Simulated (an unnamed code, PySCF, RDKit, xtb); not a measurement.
# Isomers of C4H9FSi, a sample narrowed down, part 2 of 2

Which of a sample of isomers of C4H9FSi is the most stable in the gas at 298.15 K, and what are its properties? The sample is small against all isomers, and the most stable one of this formula need not be in it.

xtb, the unnamed code and PySCF; isolated molecules. Earlier steps stand in the parts before.

## (11) c030a at CCSD(T)/def2-SVP

The input, input.yaml:

```yaml
crystal:
  periodic: [false, false, false]
  atoms:
    - {symbol: C, position_ang: [-0.813456, 1.354820, 1.078517]}
    - {symbol: C, position_ang: [0.045652, 0.658187, 0.325719]}
    - {symbol: C, position_ang: [-0.272502, -0.596749, -0.431505]}
    - {symbol: C, position_ang: [-0.642453, -2.415354, 2.052291]}
    - {symbol: F, position_ang: [0.147482, -3.415363, -0.496044]}
    - {symbol: Si, position_ang: [0.339898, -2.123304, 0.492793]}
    - {symbol: H, position_ang: [-1.866453, 1.065599, 1.162670]}
    - {symbol: H, position_ang: [-0.497222, 2.243984, 1.629912]}
    - {symbol: H, position_ang: [1.089853, 0.993018, 0.278497]}
    - {symbol: H, position_ang: [0.199456, -0.590615, -1.429460]}
    - {symbol: H, position_ang: [-1.360216, -0.707198, -0.581972]}
    - {symbol: H, position_ang: [1.798283, -2.006131, 0.774045]}
    - {symbol: H, position_ang: [-1.709534, -2.559786, 1.817344]}
    - {symbol: H, position_ang: [-0.285368, -3.306508, 2.591941]}
    - {symbol: H, position_ang: [-0.555271, -1.545719, 2.723150]}
basis:
  gaussian: {orbitals: def2-SVP}
correlation: {method: ccsd_t, frozen_orbitals: {C: 1, H: 0, Si: 5, F: 1}}
```

Command:

```
$ dft run input.yaml --threads 2 --pin off --max-ram 5220MiB --events-out events.jsonl --progress --plain --runs-dir runs
```

Output (excerpt; [...] marks lines left out):

```text
Warning: RAYON_NUM_THREADS=2 ignored (pool sized by the plan → 2); use --threads N
Functional definition: HF
  name "HF"
[...]
1346 factors; integrals over basis functions are off by at most 1.2e-3 eV
[...]
mean field -14826.30043137 eV, -544.8564912255 hartree, gradient 1.4e-6 eV, S^2 0.000000; 0 other end points of the search recorded, 0 dependent functions left out
10 core orbitals not correlated: weight in the atoms' cores, before any rotation towards them, 1.000 or more for the frozen orbitals, at most 0.000 for the correlated occupied ones
reference -14826.30043137 eV, -544.8564912255 hartree; 18, 18 occupied and 105, 105 virtual orbitals, 1346 factors
second order -22.77678279 eV of doubles, -0.00000000 eV of singles
cycle   1  -23.81718855 eV  change    -1.0e0 eV  update   1.1e-1
[...]
cycle   9  -24.55808758 eV  change   -7.8e-6 eV  update   2.0e-5
perturbative correction -0.70200581 eV, -0.0257982377 hartree
Total energy: -14851.56052476 eV, -545.7847825358 hartree
```

Run time: 11 s. Hardware: 2 threads of Intel Xeon 6975P-C (Granite Rapids), shared host; peak memory 1 GiB.

For c999b the log finds that unrestricted Hartree-Fock orbitals lie lower, a sign to watch the closed-shell reference there.

## (12) The ranking

Energies in kcal/mol from c999b; G adds the thermal terms to the CCSD(T)/def2-SVP + MP2/def2-TZVPP - MP2/def2-SVP energy. The columns left of the relaxed level are at the tight-binding geometries.

```
 label           SMILES     spin  r2SCAN-D4/def2-SVP  B3LYP-D3(BJ)/def2-SVP  HF/def2-SVP  MP2/def2-SVP  CCSD(T)/def2-SVP + MP2/def2-TZVPP - MP2/def2-SVP     G  share at equilibrium     T1
 c999b   C=C[Si](C)(C)F  singlet                 0.0                    0.0          0.0           0.0                                               0.0   0.0               100.0 %  0.011
 c030a  C=CC[Si@@H](C)F  singlet                10.0                    8.8          9.4           8.4                                               9.6   9.3               < 0.1 %  0.010
c999bt   C=C[Si](C)(C)F  triplet                95.3                   60.1         40.4          65.7                                              65.3  62.0               < 0.1 %  0.012
```

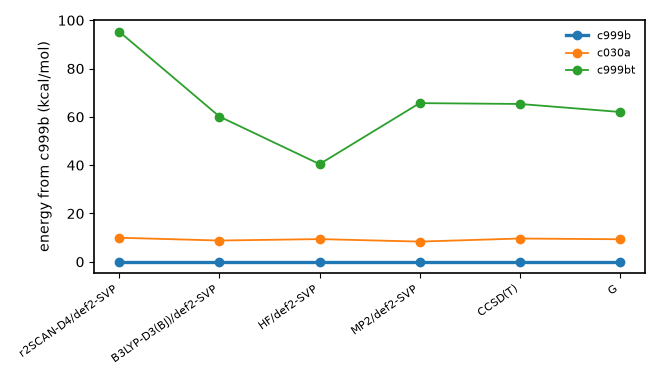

The finalists at each level, measured from c999b.

Lowest found: c999b, `C=C[Si](C)(C)F`, a singlet. Bond lengths: C1–C2 1.340 Å, C2–Si6 1.866 Å, C3–Si6 1.871 Å, C4–Si6 1.871 Å, F5–Si6 1.644 Å, C1–H7 1.096 Å, C1–H8 1.096 Å, C2–H9 1.099 Å, C3–H10 1.102 Å, C3–H11 1.101 Å, C3–H12 1.103 Å, C4–H13 1.103 Å, C4–H14 1.102 Å, C4–H15 1.101 Å. Some angles: C1–C2–Si6 122.9°, C2–Si6–C3 111.8°, C2–Si6–C4 111.7°, C2–Si6–F5 105.9°, C3–Si6–C4 111.7°, C3–Si6–F5 107.7°, C4–Si6–F5 107.7°, C1–C2–H9 118.2°, Si6–C2–H9 119.0°, C2–C1–H7 121.2°.

```xyz
15

C    -1.7590   -0.4985   -0.9354
C    -0.5039   -0.3953   -0.4767
C     0.9160   -1.7137    1.9348
C     1.9968   -2.1582   -0.9319
F    -0.5094   -3.1663   -0.0490
Si    0.4791   -1.8640    0.1218
H    -2.2694   -1.4669   -0.9791
H    -2.3298    0.3695   -1.2852
H    -0.0397    0.6010   -0.4550
H     1.4646   -2.6022    2.2866
H     0.0082   -1.6024    2.5484
H     1.5533   -0.8308    2.1096
H     2.6796   -1.2937   -0.8807
H     2.5509   -3.0479   -0.5918
H     1.7179   -2.3068   -1.9870
```

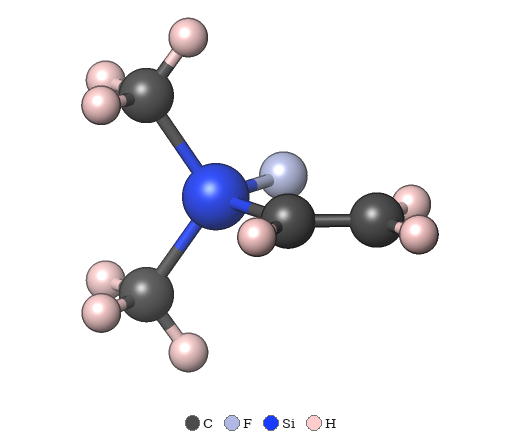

The lowest structure found, seen from a chosen angle (carbon dark grey, fluorine light blue, silicon blue, hydrogen pink).

## (13) Density, orbitals and dipole (PBE0/def2-SVPD)

The input, input.yaml:

```yaml
crystal:
  periodic: [false, false, false]
  atoms:
    - {symbol: C, position_ang: [-1.759044, -0.498465, -0.935444]}
    - {symbol: C, position_ang: [-0.503863, -0.395262, -0.476683]}
    - {symbol: C, position_ang: [0.915962, -1.713651, 1.934751]}
    - {symbol: C, position_ang: [1.996772, -2.158172, -0.931892]}
    - {symbol: F, position_ang: [-0.509413, -3.166301, -0.048984]}
    - {symbol: Si, position_ang: [0.479101, -1.864016, 0.121825]}
    - {symbol: H, position_ang: [-2.269424, -1.466915, -0.979069]}
    - {symbol: H, position_ang: [-2.329753, 0.369484, -1.285194]}
    - {symbol: H, position_ang: [-0.039746, 0.601042, -0.455037]}
    - {symbol: H, position_ang: [1.464571, -2.602230, 2.286627]}
    - {symbol: H, position_ang: [0.008152, -1.602357, 2.548370]}
    - {symbol: H, position_ang: [1.553256, -0.830802, 2.109565]}
    - {symbol: H, position_ang: [2.679583, -1.293714, -0.880668]}
    - {symbol: H, position_ang: [2.550900, -3.047929, -0.591826]}
    - {symbol: H, position_ang: [1.717892, -2.306839, -1.986965]}
basis:
  gaussian: {orbitals: def2-SVPD}
output: {forces: true, orbitals: {seedname: orbitals}}
hamiltonian: {xc: {name: PBE0}}
```

Command:

```
$ dft run input.yaml --threads 2 --pin off --max-ram 5220MiB --events-out events.jsonl --progress --plain --runs-dir runs
```

Output (excerpt; [...] marks lines left out):

```text
Warning: RAYON_NUM_THREADS=2 ignored (pool sized by the plan → 2); use --threads N
Functional definition: PBE0
  name "PBE0"
[...]
1682 factors; their error is unknown
[...]
mean field -14872.83443629 eV, -546.5665843642 hartree, gradient 3.8e-5 eV, S^2 0.000000; 0 other end points of the search recorded, 0 dependent functions left out
[...]
reference -14872.83447569 eV, -546.5665858125 hartree; 28, 28 occupied and 171, 171 virtual orbitals, 1682 factors
[...]
Atom 10 at     0.008152    -1.602357     2.548370 Å, force     0.052150    -0.004326    -0.028892 eV/Å
Atom 11 at     1.553256    -0.830802     2.109565 Å, force    -0.038874    -0.051914    -0.021193 eV/Å
Atom 12 at     2.679583    -1.293714    -0.880668 Å, force    -0.048331    -0.048330     0.003883 eV/Å
Atom 13 at     2.550900    -3.047929    -0.591826 Å, force    -0.031907     0.052602    -0.019379 eV/Å
Atom 14 at     1.717892    -2.306839    -1.986965 Å, force     0.020616     0.008844     0.055694 eV/Å
Dipole moment:     0.240464     0.314188     0.041929 e Å
```

Wall time 5.7 s (2 threads of Intel Xeon 6975P-C (Granite Rapids), shared host); peak memory 0.6 GiB.

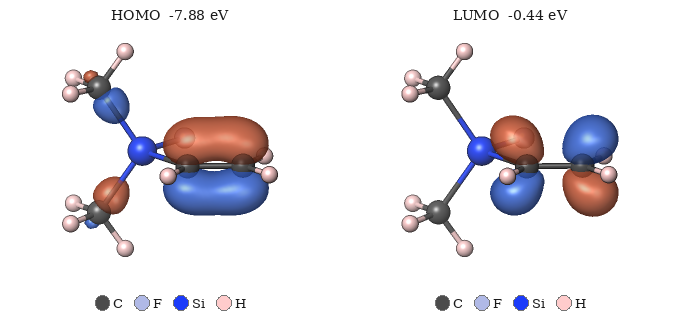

Frontier orbitals of this run, surfaces at ±0.2 Å^-3/2.

## (14) Electronic excitations (TD-PBE0/def2-SVPD)

An in-house driver calls PySCF's response routines at TD-PBE0/def2-SVPD; it has no typed input.

Output:

```text
coarse grid: 12640 points
cycle   1  E = -546.4113291884  dE =  2.197e-01  |g| = 6.234e-01  |ddm| = 5.114e+00
cycle   2  E = -546.3671085518  dE =  4.422e-02  |g| = 8.240e-01  |ddm| = 1.692e+00
cycle   3  E = -546.4938876924  dE = -1.268e-01  |g| = 1.021e-01  |ddm| = 9.215e-01
cycle   4  E = -546.4958969765  dE = -2.009e-03  |g| = 1.983e-02  |ddm| = 1.343e-01
cycle   5  E = -546.4959805050  dE = -8.353e-05  |g| = 5.989e-03  |ddm| = 2.587e-02
cycle   6  E = -546.4959890308  dE = -8.526e-06  |g| = 2.196e-03  |ddm| = 9.911e-03
final grid: 116712 points
cycle   7  E = -546.5666376407  dE = -2.066e-05  |g| = 7.844e-03  |ddm| = 9.154e-02
cycle   8  E = -546.5666254363  dE =  1.220e-05  |g| = 1.040e-02  |ddm| = 2.060e-02
cycle   9  E = -546.5666533597  dE = -2.792e-05  |g| = 1.850e-03  |ddm| = 1.215e-02
cycle  10  E = -546.5666542330  dE = -8.733e-07  |g| = 6.613e-05  |ddm| = 1.975e-03
cycle  11  E = -546.5666542337  dE = -7.028e-10  |g| = 5.193e-05  |ddm| = 2.562e-04
cycle  12  E = -546.5666542343  dE = -5.566e-10  |g| = 1.379e-05  |ddm| = 7.044e-05
converged SCF energy = -546.5666542343

Static polarisability (au): isotropic 74.733, principal 64.783 69.590 89.826

Singlet excitations
state   eV       nm        f      main configurations
  1   6.5362    189.7   0.00854   H-1->L 0.97
  2   6.9770    177.7   0.35927   H->L 0.82, H-2->L 0.15
  3   7.3397    168.9   0.06012   H->L+1 0.84, H->L+2 0.13
  4   7.7169    160.7   0.10651   H-2->L 0.81, H->L 0.13
  5   7.7354    160.3   0.00903   H->L+2 0.83, H->L+1 0.13
  6   8.0788    153.5   0.00346   H-1->L+1 0.91
  7   8.2172    150.9   0.00072   H->L+3 0.70, H-2->L+1 0.23
  8   8.4301    147.1   0.04869   H-1->L+2 0.88

Triplet excitations (Tamm-Dancoff, eV): 4.1661 5.9251 7.1179
```

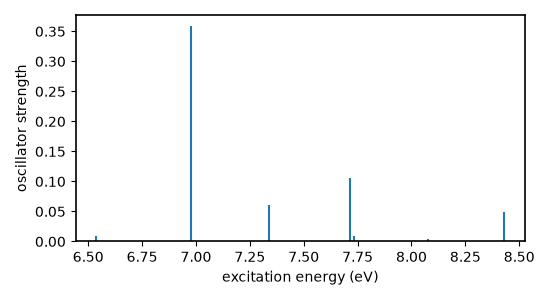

Vertical excitations as sticks.

The roots found:

```
excited state  energy (eV)  strength
            1        6.536    0.0085
            2        6.977    0.3593
            3        7.340    0.0601
            4        7.717    0.1065
            5        7.735    0.0090
            6        8.079    0.0035
            7        8.217    0.0007
            8        8.430    0.0487
```

## (15) NMR shieldings (GIAO PBE0/pcSseg-1)

An in-house driver calls PySCF's response routines at GIAO PBE0/pcSseg-1; it has no typed input.

Output:

```text
coarse grid: 12640 points
cycle   1  E = -546.6655010087  dE =  2.633e-01  |g| = 6.679e-01  |ddm| = 3.329e+00
cycle   2  E = -546.6227856469  dE =  4.272e-02  |g| = 8.768e-01  |ddm| = 1.142e+00
cycle   3  E = -546.7543905617  dE = -1.316e-01  |g| = 9.975e-02  |ddm| = 6.754e-01
cycle   4  E = -546.7562212820  dE = -1.831e-03  |g| = 2.055e-02  |ddm| = 8.110e-02
cycle   5  E = -546.7562990147  dE = -7.773e-05  |g| = 6.749e-03  |ddm| = 1.856e-02
cycle   6  E = -546.7563101059  dE = -1.109e-05  |g| = 1.935e-03  |ddm| = 6.451e-03
cycle   7  E = -546.7563109993  dE = -8.933e-07  |g| = 4.169e-04  |ddm| = 1.454e-03
final grid: 116712 points
cycle   8  E = -546.7962940049  dE = -2.343e-05  |g| = 7.324e-03  |ddm| = 1.913e-02
cycle   9  E = -546.7962920063  dE =  1.999e-06  |g| = 7.897e-03  |ddm| = 1.123e-02
cycle  10  E = -546.7963078452  dE = -1.584e-05  |g| = 5.484e-04  |ddm| = 5.785e-03
cycle  11  E = -546.7963078865  dE = -4.129e-08  |g| = 1.993e-04  |ddm| = 4.887e-04
cycle  12  E = -546.7963078924  dE = -5.897e-09  |g| = 2.841e-05  |ddm| = 1.349e-04
cycle  13  E = -546.7963078925  dE = -1.021e-10  |g| = 1.516e-05  |ddm| = 3.129e-05
converged SCF energy = -546.7963078925

GIAO shielding tensors (ppm)
atom      isotropic    diamagn.    paramagn.     s11        s22        s33       span
  0 C       39.225     255.019    -215.793    -90.517     39.074    169.120    259.637
  1 C       41.023     264.413    -223.390    -81.280     38.055    166.295    247.575
  2 C      183.749     256.395     -72.646    176.493    183.490    191.263     14.770
  3 C      183.741     255.604     -71.864    176.491    183.472    191.259     14.768
  4 F      369.100     468.174     -99.074    361.625    366.937    378.738     17.113
  5 Si     324.368     879.650    -555.283    282.026    325.439    365.637     83.611
  6 H       24.835      30.630      -5.796     20.862     23.688     29.954      9.092
  7 H       24.864      31.003      -6.140     21.605     24.424     28.562      6.956
  8 H       25.148      35.895     -10.747     22.608     25.172     27.664      5.056
  9 H       30.834      27.671       3.163     26.844     28.332     37.325     10.481
 10 H       30.859      31.292      -0.432     26.693     28.340     37.545     10.851
 11 H       31.267      32.773      -1.506     27.465     28.638     37.697     10.232
 12 H       31.266      32.122      -0.856     27.465     28.638     37.696     10.231
 13 H       30.833      27.093       3.741     26.844     28.332     37.325     10.481
 14 H       30.860      29.772       1.088     26.693     28.342     37.544     10.850
```

Isotropic shieldings (absolute, not shifts):

```
atoms  shielding (ppm)
   C1             39.2
   C2             41.0
   C3            183.7
   C4            183.7
   F5            369.1
  Si6            324.4
   H7            24.83
   H8            24.86
   H9            25.15
  H10            30.83
  H11            30.86
  H12            31.27
  H13            31.27
  H14            30.83
  H15            30.86
```

## (16) The cation at the same geometry (PBE0/def2-SVPD)

Edit input.yaml of step 13 so:

```diff
@@ -1 +1,4 @@
+basis:
+  gaussian:
+    orbitals: def2-SVPD
 crystal:
@@ -18,5 +21,7 @@
     - {symbol: H, position_ang: [1.717892, -2.306839, -1.986965]}
-basis:
-  gaussian: {orbitals: def2-SVPD}
-output: {forces: true, orbitals: {seedname: orbitals}}
-hamiltonian: {xc: {name: PBE0}}
+total_charge: 1
+magnetization:
+  spin_polarized: true
+  initial_magnetization: 1
+hamiltonian:
+  xc: pbe0
```

Command:

```
$ dft run input.yaml --threads 2 --pin off --max-ram 5220MiB --events-out events.jsonl --progress --plain --runs-dir runs
```

Output (excerpt; [...] marks lines left out):

```text
Warning: RAYON_NUM_THREADS=2 ignored (pool sized by the plan → 2); use --threads N
[... 2 set-up lines as earlier in the session ...]
[...]
1682 factors; their error is unknown
[...]
mean field -14863.01946794 eV, -546.2058909304 hartree, gradient 2.9e-5 eV, S^2 0.757064; 2 other end points of the search recorded, 0 dependent functions left out
reference -14863.01950528 eV, -546.2058923026 hartree; 28, 27 occupied and 171, 172 virtual orbitals, 1682 factors
Total energy: -14863.01950528 eV, -546.2058923026 hartree
```

It took 13 s on 2 threads of Intel Xeon 6975P-C (Granite Rapids), shared host; peak memory 0.76 GiB.

Difference from the parent: 9.81 eV.

## (17) The anion at the same geometry (PBE0/def2-SVPD)

Edit input.yaml of step 16 so:

```diff
@@ -21,3 +21,3 @@
     - {symbol: H, position_ang: [1.717892, -2.306839, -1.986965]}
-total_charge: 1
+total_charge: -1
 magnetization:
@@ -27 +27,3 @@
   xc: pbe0
+scf:
+  lower_state_search: off
```

Command:

```
$ dft run input.yaml --threads 2 --pin off --max-ram 5220MiB --events-out events.jsonl --progress --plain --runs-dir runs
```

Output (excerpt; [...] marks lines left out):

```text
Warning: RAYON_NUM_THREADS=2 ignored (pool sized by the plan → 2); use --threads N
[... 2 set-up lines as earlier in the session ...]
[...]
1682 factors; their error is unknown
[...]
mean field -14871.46340259 eV, -546.5161998053 hartree, gradient 1.3e-6 eV, S^2 0.753860; 0 other end points of the search recorded, 0 dependent functions left out
reference -14871.46344823 eV, -546.5162014824 hartree; 29, 28 occupied and 170, 171 virtual orbitals, 1682 factors
Total energy: -14871.46344823 eV, -546.5162014824 hartree
Checks for a lower state left out: stability, starts, cluster_reference, orbital_swaps, neighbouring_geometries, increment
```

It took 15 s on 2 threads of Intel Xeon 6975P-C (Granite Rapids), shared host; peak memory 0.77 GiB.

Parent less the species with the added electron: -1.37 eV. The extra electron isn't bound at this geometry, so the number measures the basis, not the molecule.

## (18) The triplet at the same geometry (PBE0/def2-SVPD)

The input, input.yaml:

```yaml
crystal:
  periodic: [false, false, false]
  atoms:
    - symbol: C
      position_ang: [-1.759044, -0.498465, -0.935444]
    - symbol: C
      position_ang: [-0.503863, -0.395262, -0.476683]
    - symbol: C
      position_ang: [0.915962, -1.713651, 1.934751]
    - symbol: C
      position_ang: [1.996772, -2.158172, -0.931892]
    - symbol: F
      position_ang: [-0.509413, -3.166301, -0.048984]
    - symbol: Si
      position_ang: [0.479101, -1.864016, 0.121825]
    - symbol: H
      position_ang: [-2.269424, -1.466915, -0.979069]
    - symbol: H
      position_ang: [-2.329753, 0.369484, -1.285194]
    - symbol: H
      position_ang: [-0.039746, 0.601042, -0.455037]
    - symbol: H
      position_ang: [1.464571, -2.602230, 2.286627]
    - symbol: H
      position_ang: [0.008152, -1.602357, 2.548370]
    - symbol: H
      position_ang: [1.553256, -0.830802, 2.109565]
    - symbol: H
      position_ang: [2.679583, -1.293714, -0.880668]
    - symbol: H
      position_ang: [2.550900, -3.047929, -0.591826]
    - symbol: H
      position_ang: [1.717892, -2.306839, -1.986965]
basis:
  gaussian: {orbitals: def2-SVPD}
hamiltonian: {xc: {name: PBE0}}
total_charge: 0
magnetization: {spin_polarized: true, initial_magnetization: 2}
```

Command:

```
$ dft run input.yaml --threads 2 --pin off --max-ram 5220MiB --events-out events.jsonl --progress --plain --runs-dir runs
```

Output (excerpt; [...] marks lines left out):

```text
Warning: RAYON_NUM_THREADS=2 ignored (pool sized by the plan → 2); use --threads N
[... 2 set-up lines as earlier in the session ...]
[...]
1682 factors; their error is unknown
[...]
mean field -14868.72460504 eV, -546.4155508516 hartree, gradient 2.6e-5 eV, S^2 2.007740; 0 other end points of the search recorded, 0 dependent functions left out
reference -14868.72464542 eV, -546.4155523357 hartree; 29, 27 occupied and 170, 172 virtual orbitals, 1682 factors
Total energy: -14868.72464542 eV, -546.4155523357 hartree
```

It took 10 s on 2 threads of Intel Xeon 6975P-C (Granite Rapids), shared host; peak memory 0.76 GiB.

It lies 4.11 eV above the singlet.

## (19) Outcome

This closing draws on all 2 parts.

```
                                           quantity                                                                    value
                             lowest structure found                                                  C=C[Si](C)(C)F, singlet
                                      next finalist                       C=CC[Si@@H](C)F, singlet, 9.3 kcal/mol higher in G
          share at equilibrium, among the finalists                                                                  100.0 %
                                             funnel  17 starts, 16 minima at GFN2-xTB, 6 screening runs, 3 relaxed, 3 ranked
                     dipole moment (PBE0/def2-SVPD)                                                                   1.91 D
                       HOMO energy (PBE0/def2-SVPD)                                                                 -7.88 eV
                       LUMO energy (PBE0/def2-SVPD)                                                                 -0.44 eV
                     HOMO–LUMO gap (PBE0/def2-SVPD)                                                                  7.44 eV
              lowest excitation (TD-PBE0/def2-SVPD)                                                      6.54 eV (f = 0.009)
       strongest of the states computed, same level                                                      6.98 eV (f = 0.359)
lowest triplet excitation, same level, Tamm-Dancoff                                                                  4.17 eV
                         vertical ionisation energy                                                                  9.81 eV
                         vertical electron affinity                       -1.37 eV (unbound: the value depends on the basis)
                      vertical triplet less singlet                                                                 +4.11 eV
```

What this shows: The search ends on `C=C[Si](C)(C)F`. The margin of 9.3 kcal/mol over the next finalist is beyond the usual error of the last level; it says nothing of structures that weren't ranked. r2SCAN-D4/def2-SVP, B3LYP-D3(BJ)/def2-SVP, HF/def2-SVP and MP2/def2-SVP already put its bonding pattern lowest among the structures in one piece. One minimum inside the window was never screened. The search is not exhaustive (a finite list of starts, one conformer a finalist), so a lower isomer can't be ruled out. Only 5 drawn patterns were tried, so whole families of isomers are missing, and the result ranks this sample alone.
